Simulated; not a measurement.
**Simulated STM of CO2 on 2H-MoS2, top site**

Wanted: filled- and empty-state images of CO2 on 2H-MoS2, top site.

Main program and level: unnamed code; plane-wave DFT, PBE-D4, built-in PAW, in the first sound run; inputs show where later runs differ.

## Step 1: Set-up

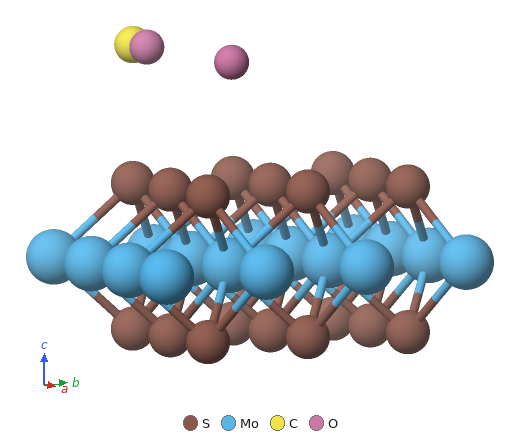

The starting structure, seen from the side, with the c axis up (sulfur brown, molybdenum blue, carbon yellow, oxygen pink). Bonds to atoms that aren't drawn are left out. Some periodic images of atoms are drawn too.

The cell holds 30 atoms: 18 S, 9 Mo, 1 C and 2 O. Its edges and angles: a = 9.540 Å, b = 9.540 Å, c = 23.363 Å, α = 90.0°, β = 90.0°, γ = 120.0°. Vacuum lies along c.

## Step 2: Relaxing the slab

The structure is relaxed first, because levels and dipoles at a surface follow the positions of the outer atoms.

File input.yaml:

```yaml
crystal:
  lattice:
    - [9.54, 0.0, 0.0]
    - [-4.77, 8.2618823521, 0.0]
    - [0.0, 0.0, 23.3625977373]
  atoms:
    - { symbol: S, position: [0.11111111, 0.22222222, 0.3638294035] }
    - { symbol: S, position: [0.11111111, 0.55555556, 0.3638294035] }
    - { symbol: S, position: [0.11111111, 0.88888889, 0.3638294035] }
    - { symbol: S, position: [0.44444444, 0.22222222, 0.3638294035] }
    - { symbol: S, position: [0.44444444, 0.55555556, 0.3638294035] }
    - { symbol: S, position: [0.44444444, 0.88888889, 0.3638294035] }
    - { symbol: S, position: [0.77777778, 0.22222222, 0.3638294035] }
    - { symbol: S, position: [0.77777778, 0.55555556, 0.3638294035] }
    - { symbol: S, position: [0.77777778, 0.88888889, 0.3638294035] }
    - { symbol: Mo, position: [0.0, 0.0, 0.4336546382] }
    - { symbol: Mo, position: [0.0, 0.33333333, 0.4336546382] }
    - { symbol: Mo, position: [0.0, 0.66666667, 0.4336546382] }
    - { symbol: Mo, position: [0.33333333, 0.0, 0.4336546382] }
    - { symbol: Mo, position: [0.33333333, 0.33333333, 0.4336546382] }
    - { symbol: Mo, position: [0.33333333, 0.66666667, 0.4336546382] }
    - { symbol: Mo, position: [0.66666667, 0.0, 0.4336546382] }
    - { symbol: Mo, position: [0.66666667, 0.33333333, 0.4336546382] }
    - { symbol: Mo, position: [0.66666667, 0.66666667, 0.4336546382] }
    - { symbol: S, position: [0.11111111, 0.22222222, 0.5034798728] }
    - { symbol: S, position: [0.11111111, 0.55555556, 0.5034798728] }
    - { symbol: S, position: [0.11111111, 0.88888889, 0.5034798728] }
    - { symbol: S, position: [0.44444444, 0.22222222, 0.5034798728] }
    - { symbol: S, position: [0.44444444, 0.55555556, 0.5034798728] }
    - { symbol: S, position: [0.44444444, 0.88888889, 0.5034798728] }
    - { symbol: S, position: [0.77777778, 0.22222222, 0.5034798728] }
    - { symbol: S, position: [0.77777778, 0.55555556, 0.5034798728] }
    - { symbol: S, position: [0.77777778, 0.88888889, 0.5034798728] }
    - { symbol: C, position: [0.1111111111, 0.2222222222, 0.6361705965] }
    - { symbol: O, position: [0.2346601677, 0.2222222222, 0.6361705965] }
    - { symbol: O, position: [0.9875620545, 0.2222222222, 0.6361705965] }
kpoints:
  mp_grid: { grid: [4, 4, 1] }
hamiltonian:
  xc: pbe
  dispersion: d4
scf:
  occupations: { method: fermi_dirac, width: 0.05 }
  convergence: { dr2_threshold: 1.0e-08 }
efield:
  axis: 3
  dipole_correction: true
  ramp_position: 0.97
  ramp_width: 0.06
relax:
  f_tol: 0.015
  max_steps: 90
  constraints: [{ sites: [0] }]
output:
  write_potential: true
  write_density: true
  volumetric_format: npy
```

Launch:

```bash
> dft run input.yaml --threads 4 --pin off --max-ram 12288MiB --backend cpu --events-out ev --progress --plain --runs-dir out
```

Numbers of over 12 decimals in the logs are rounded to 6 here.

Log:

```text
Engine: dft, aarch64-unknown-linux-gnu
Pseudopotentials: kind: paw
Pseudopotential: S, paw, valence charge 6, recommended cutoff 420 eV (normal), S.paw
Pseudopotential: Mo, paw, valence charge 14, recommended cutoff 420 eV (normal), Mo.paw
Pseudopotential: C, paw, valence charge 4, recommended cutoff 420 eV (normal), C.paw
Pseudopotential: O, paw, valence charge 6, recommended cutoff 420 eV (normal), O.paw
Functional definition: PBE
  parameter kappa = 0.804
  parameter beta = 0.066725
  exchange = pbe_x(kappa = kappa, mu = beta*pi^2/3)
  correlation = pbe_c(beta = beta)
Crystal: 30 atoms, lattice volume = 1841.402 Å³
Basis set: ecut = 420 eV, 35983 PW (Γ), exchange–correlation on 128×128×320 points (8 copies of the dense FFT grid, shifted against one another)
Bands: 155, of which v1, the nominal top of the filled ones, is band 125 counted from 1 (124 counted from 0)
Symmetry: 2 space group operations
Space group: Cm (ITA 8), of the structure as read, at distance tolerance 1.2e-4 Å
k-points: 7 of 16 (time reversal used)
Non-local potential: S, projectors of the file, l = 0: 2, l = 1: 2, l = 2: 2
Non-local potential: Mo, projectors of the file, l = 0: 3, l = 1: 2, l = 2: 2, l = 3: 1
Non-local potential: C, projectors of the file, l = 0: 2, l = 1: 2, l = 2: 1
Non-local potential: O, projectors of the file, l = 0: 2, l = 1: 2, l = 2: 1
PAW form: soft (Blöchl's): semilocal exchange-correlation on the pseudo side does not see the compensation charge
PAW one-centre angular grid: S, 110 points (default); XC on 64 Gauss nodes
PAW one-centre angular grid: Mo, 590 points (default); XC on 64 Gauss nodes
PAW one-centre angular grid: C, 110 points (default); XC on 64 Gauss nodes
PAW one-centre angular grid: O, 110 points (default); XC on 64 Gauss nodes
Initial density: superposition of atomic densities (neutral atoms: chi_scale 0, normalization atom), corrected by the library's trained network
Initial wavefunctions: pseudopotential atomic-orbital guess
Functional: x = pbe(κ = 0.804, μ = 0.219515), c = pbe(β = 0.066725)
SCF iter   1: F=—  HF=-62258.363420 eV  |F-HF|=—  |Δ(HF+E_count)|=         —  Δρ=3.11e-3  dr2=9.73e-2  ethr=1.77e-3  p=-0.104 e·Å  D=-1.03e-2 V/Å  ΔV_dip=0.24 eV  dr2_dipole=4.77e-3  V_vac-E_F(+/−)=5.34/5.10 eV  ⟨swp⟩=7.0  Hψ=4884  notcnv=0
efield: sawtooth ramp at fractional position 0.9700 (set: `efield.ramp_position`, or a place that a band, a saddle search or an elastic batch's reference lends), width 0.0600; the density the first Hamiltonian is built on has a dipole p = -0.104 e·Å; the dipole correction subtracts the counter field D = -1.03e-2 V/Å, which shifts the + side's vacuum level by +0.24 eV against the − side's; the planar-averaged density in the ramp window peaks in size at 3.1e-5 e/Å³
preconditioner: auto → Resta (q_TF=auto, 1.956 Å⁻¹)  ε∞=3.3  [insulator: Δε(μ)=1.673 eV  Ē_g=7.560 eV  σ=0.050 eV  W_gap=1.00  n_scr=212 (ndim 8)  ℏωp=11.4 eV  f_vac=0.678  D(μ)=0.00/eV (n_scr^D=0)  ε∞_Penn≈3.3  vacuum switching on, ρ_ref=4.1e-3 e/Å³]
SCF iter   2: F=—  HF=-62258.414688 eV  |F-HF|=—  |Δ(HF+E_count)|=   5.13e-2  Δρ=1.73e-3  dr2=4.02e-2  ethr=3.89e-5  p=-0.034 e·Å  D=-3.34e-3 V/Å  ΔV_dip=0.08 eV  dr2_dipole=1.32e-3  V_vac-E_F(+/−)=5.20/5.13 eV  ⟨swp⟩=2.0  Hψ=2059  notcnv=0  defer=24
SCF iter   3: F=—  HF=-62258.433974 eV  |F-HF|=—  |Δ(HF+E_count)|=   1.93e-2  Δρ=1.02e-3  dr2=3.69e-2  ethr=1.61e-5  p=-0.048 e·Å  D=-4.74e-3 V/Å  ΔV_dip=0.11 eV  dr2_dipole=5.74e-3  V_vac-E_F(+/−)=5.15/5.04 eV  ⟨swp⟩=2.0  Hψ=1628  notcnv=0  defer=24
SCF iter   4: F=—  HF=-62258.436897 eV  |F-HF|=—  |Δ(HF+E_count)|=   2.92e-3  Δρ=3.62e-4  dr2=4.39e-3  ethr=1.48e-5  p=-0.003 e·Å  D=-3.08e-4 V/Å  ΔV_dip=0.01 eV  dr2_dipole=3.21e-4  V_vac-E_F(+/−)=5.07/5.06 eV  ⟨swp⟩=2.0  Hψ=1406  notcnv=0  defer=24
SCF iter   5: F=—  HF=-62258.437086 eV  |F-HF|=—  |Δ(HF+E_count)|=   1.90e-4  Δρ=1.43e-4  dr2=8.90e-4  ethr=1.76e-6  p=-0.003 e·Å  D=-3.16e-4 V/Å  ΔV_dip=0.01 eV  dr2_dipole=6.86e-7  V_vac-E_F(+/−)=5.06/5.05 eV  ⟨swp⟩=2.0  Hψ=1853  notcnv=0  defer=75
SCF iter   6: F=—  HF=-62258.437038 eV  |F-HF|=—  |Δ(HF+E_count)|=   4.88e-5  Δρ=8.03e-5  dr2=2.72e-4  ethr=3.56e-7  p=-0.002 e·Å  D=-2.04e-4 V/Å  ΔV_dip=0.00 eV  dr2_dipole=2.82e-6  V_vac-E_F(+/−)=5.05/5.04 eV  ⟨swp⟩=2.0  Hψ=1473  notcnv=0  defer=75
SCF iter   7: F=—  HF=-62258.437031 eV  |F-HF|=—  |Δ(HF+E_count)|=   6.15e-6  Δρ=4.26e-5  dr2=8.04e-5  ethr=1.09e-7  p=-0.000 e·Å  D=-4.51e-5 V/Å  ΔV_dip=0.00 eV  dr2_dipole=1.44e-6  V_vac-E_F(+/−)=5.04/5.04 eV  ⟨swp⟩=2.0  Hψ=1372  notcnv=0  defer=75
SCF iter   8: F=—  HF=-62258.436780 eV  |F-HF|=—  |Δ(HF+E_count)|=   2.52e-4  Δρ=1.86e-5  dr2=1.24e-5  ethr=3.21e-8  p=-0.000 e·Å  D=-4.75e-5 V/Å  ΔV_dip=0.00 eV  dr2_dipole=2.91e-7  V_vac-E_F(+/−)=5.04/5.04 eV  ⟨swp⟩=2.0  Hψ=1486  notcnv=0  defer=75
SCF iter   9: F=—  HF=-62258.437505 eV  |F-HF|=—  |Δ(HF+E_count)|=   7.25e-4  Δρ=6.13e-6  dr2=1.17e-6  ethr=4.96e-9  p=-0.000 e·Å  D=-4.40e-6 V/Å  ΔV_dip=0.00 eV  dr2_dipole=1.03e-8  V_vac-E_F(+/−)=5.04/5.04 eV  ⟨swp⟩=2.0  Hψ=1482  notcnv=0  defer=75
SCF iter  10: F=—  HF=-62258.437505 eV  |F-HF|=—  |Δ(HF+E_count)|=   8.11e-9  Δρ=4.05e-6  dr2=6.76e-7  ethr=4.69e-10  p=0.000 e·Å  D=5.25e-6 V/Å  ΔV_dip=-0.00 eV  dr2_dipole=4.69e-9  V_vac-E_F(+/−)=5.04/5.04 eV  ⟨swp⟩=2.0  Hψ=1628  notcnv=0  defer=75
SCF iter  11: F=—  HF=-62258.437505 eV  |F-HF|=—  |Δ(HF+E_count)|=   6.15e-8  Δρ=2.40e-6  dr2=2.23e-7  ethr=2.70e-10  p=0.000 e·Å  D=8.36e-6 V/Å  ΔV_dip=-0.00 eV  dr2_dipole=1.55e-9  V_vac-E_F(+/−)=5.04/5.04 eV  ⟨swp⟩=2.0  Hψ=1428  notcnv=0  defer=75
SCF iter  12: F=—  HF=-62258.437505 eV  |F-HF|=—  |Δ(HF+E_count)|=   8.18e-8  Δρ=9.60e-7  dr2=1.68e-8  ethr=8.90e-11  p=0.000 e·Å  D=1.05e-5 V/Å  ΔV_dip=-0.00 eV  dr2_dipole=7.98e-14  V_vac-E_F(+/−)=5.04/5.04 eV  ⟨swp⟩=2.0  Hψ=1442  notcnv=0  defer=75
SCF iter  13: F=—  HF=-62258.437505 eV  |F-HF|=—  |Δ(HF+E_count)|=   1.14e-7  Δρ=5.23e-7  dr2=1.68e-8  ethr=4.00e-12  p=0.000 e·Å  D=1.03e-5 V/Å  ΔV_dip=-0.00 eV  dr2_dipole=2.52e-9  V_vac-E_F(+/−)=5.04/5.04 eV  ⟨swp⟩=9.0  Hψ=6843  notcnv=0
SCF iter  14: F=-62258.437505 eV  HF=-62258.437505 eV  |F-HF|=5.49e-9  |Δ(HF+E_count)|=   2.54e-8  Δρ=2.59e-7  dr2=2.29e-9  ethr=4.00e-12  p=0.000 e·Å  D=1.22e-5 V/Å  ΔV_dip=-0.00 eV  dr2_dipole=9.11e-15  V_vac-E_F(+/−)=5.04/5.04 eV  ⟨swp⟩=7.0  Hψ=6643  notcnv=0
SCF 1 converged in 14 iterations: F = -62258.437505 eV  dr2 = 2.29e-9
  greatest PAW one-centre occupation: 0.998 electrons in one spin orbital (limit 2), on the Mo atom at site 16 (counted from 0), in its partial waves of l = 0
[...]
SCF iter   4: F=—  HF=-62259.331289 eV  |F-HF|=—  |Δ(HF+E_count)|=   8.62e-6  Δρ=7.79e-6  dr2=1.90e-6  ethr=1.14e-8  p=-0.002 e·Å  D=-2.42e-4 V/Å  ΔV_dip=0.01 eV  dr2_dipole=1.50e-7  V_vac-E_F(+/−)=5.10/5.09 eV  ⟨swp⟩=2.0  Hψ=1387  notcnv=0  defer=90
SCF iter   5: F=—  HF=-62259.332039 eV  |F-HF|=—  |Δ(HF+E_count)|=   7.50e-4  Δρ=8.94e-6  dr2=4.95e-6  ethr=7.61e-10  p=-0.003 e·Å  D=-2.49e-4 V/Å  ΔV_dip=0.01 eV  dr2_dipole=6.46e-8  V_vac-E_F(+/−)=5.10/5.09 eV  ⟨swp⟩=3.0  Hψ=1630  notcnv=0  defer=90
SCF iter   6: F=—  HF=-62259.332038 eV  |F-HF|=—  |Δ(HF+E_count)|=   4.61e-7  Δρ=1.08e-6  dr2=3.74e-8  ethr=7.61e-10  p=-0.003 e·Å  D=-2.60e-4 V/Å  ΔV_dip=0.01 eV  dr2_dipole=3.10e-10  V_vac-E_F(+/−)=5.10/5.09 eV  ⟨swp⟩=2.0  Hψ=1418  notcnv=0  defer=90
SCF iter   7: F=-62259.332038 eV  HF=-62259.332038 eV  |F-HF|=1.01e-9  |Δ(HF+E_count)|=   2.15e-9  Δρ=4.02e-7  dr2=3.97e-9  ethr=4.00e-12  p=-0.003 e·Å  D=-2.61e-4 V/Å  ΔV_dip=0.01 eV  dr2_dipole=7.05e-14  V_vac-E_F(+/−)=5.10/5.09 eV  ⟨swp⟩=9.0  Hψ=7383  notcnv=0
SCF 6 converged in 7 iterations: F = -62259.332038 eV  dr2 = 3.97e-9
relax step   6: F+E_penalty+E_count = -62259.33203848 eV  Δ(F+E_penalty+E_count) = -9.406e-6 eV  max|allowed force component| = 6.575e-4 eV/Å  Δτ_max = 0.0039 Å  (7 SCF iters, accepted)
NSCF: frozen V_eff on 7 k-points
the band table was solved once a step of the walk had ended and its energy, with any forces and stress, was formed, with the checks that follow a solve (5208 applications of the Hamiltonian). They found nothing against the state; the energy, forces and stress were not computed again (output.eigenvalues in the input reference)
WARN: The output density's exchange-correlation potential varies sharply where the density is thin. Do not read a vacuum level from v_tot or v_xc, or from such a field of the output density. On a cell that repeats whose density bears no net charge and no dipole along the vacuum's axis use v_es (v_loc + v_h of the components); under efield.dipole_correction with no amplitude use v_es + v_field, which holds any externa [...]
SCF converged after 7 iterations
Free energy (F): -62259.332038 eV
Harris-Foulkes:  -62259.332038 eV  (|F-HF|=1.01e-9)
Internal energy: -62259.332038 eV  (E = F + TS)
E sigma→0 (E₀):  -62259.332038 eV
Entropy (-TS):   -0.000000 eV (-0.000 meV/atom)
Fermi energy:    -0.704835 eV
Dipole field:    D = -0.000260 V/Å  (p = -0.002650 e·Å, saw-weighted, corrected)
Work function:   Φ+ = 5.0964 eV   Φ− = 5.0903 eV
Levels:          The Fermi level and band energies are counted from a zero that moves with the ramp; work functions are not
--- Per-component energies (eV) ---
  E_band       = -4344.795180
  E_kinetic    = 6334.026745
  E_local      = -183015.218946  (includes V_loc(G=0)·N_el)
  E_nonlocal   = 1916.787599
  E_hartree    = 87880.784922
  E_xc         = -3595.560925
  E_vxc        = -3883.466785  (∫ρ·V_xc dr)
  E_paw        = -40029.270769  (= ΣΔE_a)
  E_vpaw       = -1458.407167  (= ΣTr[D̂ρ^β])
  E_aug_tail   = 0.005255  (compensation charges beyond the density's cutoff)
  E_efield     = 0.000000  (sawtooth field / dipole correction)
  E_vefield    = -0.085667  (∫n·V_field dr)
  E_ewald      = 68258.288887
  E_disp       = -9.174806  (pairwise vdW)
  E_smearing   = -0.000000  (= −TS)
  E_closure    = 0.000000  (closes the sum)
  Σ components = -62259.332038   (vs F -62259.332038, Δ=0.00e0)
--- Forces (eV/Å), atoms counted from 1 ---
  atom   1  S     -0.00000000    -0.00103413     0.00148524
  atom   2  S      0.00003778    -0.00005711    -0.00003313
  atom   3  S     -0.00003563    -0.00001196    -0.00013195
  atom   4  S     -0.00002100     0.00005469    -0.00008398
  atom   5  S     -0.00003778    -0.00005711    -0.00003313
  atom   6  S     -0.00000000    -0.00001120     0.00002168
  atom   7  S      0.00002100     0.00005469    -0.00008398
  atom   8  S     -0.00000000    -0.00002271    -0.00000667
  atom   9  S      0.00003563    -0.00001196    -0.00013195
  atom  10  Mo    -0.00000000     0.00001696    -0.00047739
  atom  11  Mo    -0.00011610     0.00006037    -0.00021988
  atom  12  Mo     0.00002145    -0.00007242    -0.00002267
  atom  13  Mo    -0.00001618    -0.00007545     0.00000317
  atom  14  Mo     0.00011610     0.00006037    -0.00021988
  atom  15  Mo    -0.00000000    -0.00003626    -0.00002821
  atom  16  Mo     0.00001618    -0.00007545     0.00000317
  atom  17  Mo    -0.00000000    -0.00000851    -0.00000150
  atom  18  Mo    -0.00002145    -0.00007242    -0.00002267
  atom  19  S     -0.00000000    -0.00010007     0.00026647
  atom  20  S     -0.00008040    -0.00004300    -0.00005099
  atom  21  S     -0.00006440     0.00003200     0.00001849
  atom  22  S     -0.00004724     0.00002834    -0.00000420
  atom  23  S      0.00008040    -0.00004300    -0.00005099
  atom  24  S     -0.00000000     0.00005673    -0.00004969
  atom  25  S      0.00004724     0.00002834    -0.00000420
  atom  26  S     -0.00000000     0.00006903    -0.00007794
  atom  27  S      0.00006440     0.00003200     0.00001849
  atom  28  C     -0.00000000     0.00050947    -0.00065751
  atom  29  O      0.00021521     0.00035775     0.00029102
  atom  30  O     -0.00021521     0.00035775     0.00029102
  max |Σ_I F_I| component: 1.42e-5 eV/Å
--- Band table (eV; the first three rows and the last of 7) ---
  k-point 0: bands = [... 121 lower, -2.5222, -1.5810, -1.5807, -1.5438, 0.0987, 0.0988, 0.6573, 0.6636, ... 26 higher]
  k-point 1: bands = [... 121 lower, -2.2727, -1.7751, -1.7748, -1.5970, 0.3466, 0.3467, 0.5008, 0.5044, ... 26 higher]
  k-point 2: bands = [... 121 lower, -2.0617, -2.0605, -1.8376, -1.8338, 0.3958, 0.4003, 0.6589, 0.6595, ... 26 higher]
  k-point 6: bands = [... 121 lower, -2.0681, -2.0658, -1.8847, -1.7439, 0.5416, 0.5456, 0.5662, 0.5707, ... 26 higher]
--- Relaxed structure (6 steps of the walk, 6 accepted, 0 SCFs on fresh bases) ---
  F+E_penalty+E_count = -62259.33203848 eV   max|allowed force component| = 6.575e-4 eV/Å
  atoms:
    - { symbol: S, position: [0.111111, 0.222222, 0.363829] }
    - { symbol: S, position: [0.111155, 0.555766, 0.363928] }
    - { symbol: S, position: [0.111166, 0.888768, 0.363934] }
    - { symbol: S, position: [0.444565, 0.222134, 0.363882] }
    - { symbol: S, position: [0.444612, 0.555766, 0.363928] }
    - { symbol: S, position: [0.444451, 0.888903, 0.364002] }
    - { symbol: S, position: [0.777569, 0.222134, 0.363882] }
    - { symbol: S, position: [0.777813, 0.555626, 0.364006] }
    - { symbol: S, position: [0.777601, 0.888768, 0.363934] }
    - { symbol: Mo, position: [-0.000115188, -0.000230375, 0.430484] }
    - { symbol: Mo, position: [-0.000212162, 0.333423, 0.430465] }
    - { symbol: Mo, position: [3.6681696742868475e-5, 0.666696, 0.430651] }
    - { symbol: Mo, position: [0.333346, 8.673769691973741e-5, 0.430623] }
    - { symbol: Mo, position: [0.333636, 0.333423, 0.430465] }
    - { symbol: Mo, position: [0.333306, 0.666611, 0.430618] }
    - { symbol: Mo, position: [0.666740, 8.673769691973741e-5, 0.430623] }
    - { symbol: Mo, position: [0.666631, 0.333262, 0.430595] }
    - { symbol: Mo, position: [0.666659, 0.666696, 0.430651] }
    - { symbol: S, position: [0.111166, 0.222333, 0.496687] }
    - { symbol: S, position: [0.111025, 0.555341, 0.497277] }
    - { symbol: S, position: [0.111101, 0.889019, 0.497281] }
    - { symbol: S, position: [0.444458, 0.222317, 0.497266] }
    - { symbol: S, position: [0.444316, 0.555341, 0.497277] }
    - { symbol: S, position: [0.444463, 0.888926, 0.497269] }
    - { symbol: S, position: [0.777859, 0.222317, 0.497266] }
    - { symbol: S, position: [0.777739, 0.555479, 0.497288] }
    - { symbol: S, position: [0.777918, 0.889019, 0.497281] }
    - { symbol: C, position: [0.111521, 0.223041, 0.635233] }
    - { symbol: O, position: [0.234229, 0.223026, 0.635379] }
    - { symbol: O, position: [0.988797, 0.223026, 0.635379] }
```

Wall time 5.8 min (4 threads of Arm Neoverse V2, shared host); peak memory 5.5 GiB; 23 min of CPU time.

This run has no spin polarisation, although Mo can carry a moment.

Relaxation path:

```tsv
step	energy less that of the first step (eV)	largest force component (eV/Å)
1	0.0000	1.4751
2	-0.6123	0.8316
3	-0.8901	0.1447
4	-0.8944	0.0623
5	-0.8945	0.0165
6	-0.8945	0.0007
```

Forces are held to the 2 operations that the run works with; a distortion that breaks them can't arise in this run.

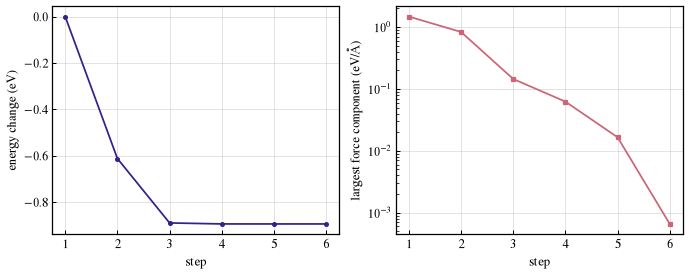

Energy and largest force along the relaxation.

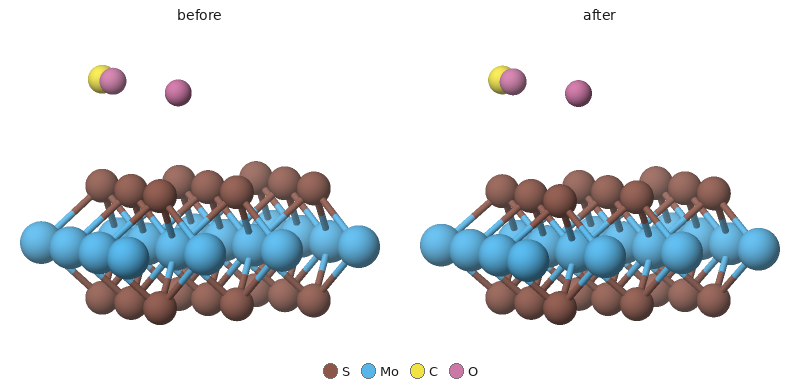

The structure before and after the relaxation, drawn at the same scale. Bonds to atoms that aren't drawn are left out.

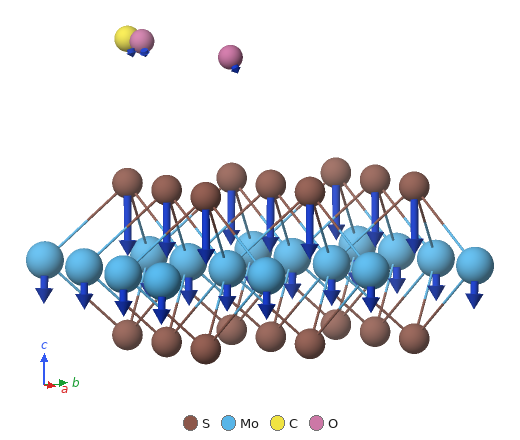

Displacements in the relaxation, exaggerated; the longest in the cell stands for 0.16 Å. Bonds to atoms that aren't drawn are left out. Some periodic images of atoms are drawn too.

The atoms that moved most (Å):

```tsv
atom	dx	dy	dz	length
S19	0.000	0.001	-0.159	0.159
S25	0.000	0.001	-0.145	0.145
S22	0.000	0.001	-0.145	0.145
S24	0.000	0.000	-0.145	0.145
S20	0.000	-0.002	-0.145	0.145
S23	0.000	-0.002	-0.145	0.145
S27	0.001	0.001	-0.145	0.145
S21	-0.001	0.001	-0.145	0.145
```

Numbers from this step:

```
dipole along the normal : -0.002650 e·Å
```

The relaxation took 6 steps and lowered the energy by 0.89 eV; the largest force on the free atoms ends at 6.6e-4 eV/Å.

The gap is 1.64 eV.

(Continued in part 2 of 3.)

[Logs are printed without paths, hosts, clocks, repeated set-up lines and the standing remarks that a program may print on its own settings, such as how far it seeks lower states.]

[Hosts, paths, dates, database ids (printed as entryN), source tags and the programs' standing remarks are cut or masked in the printed files.]
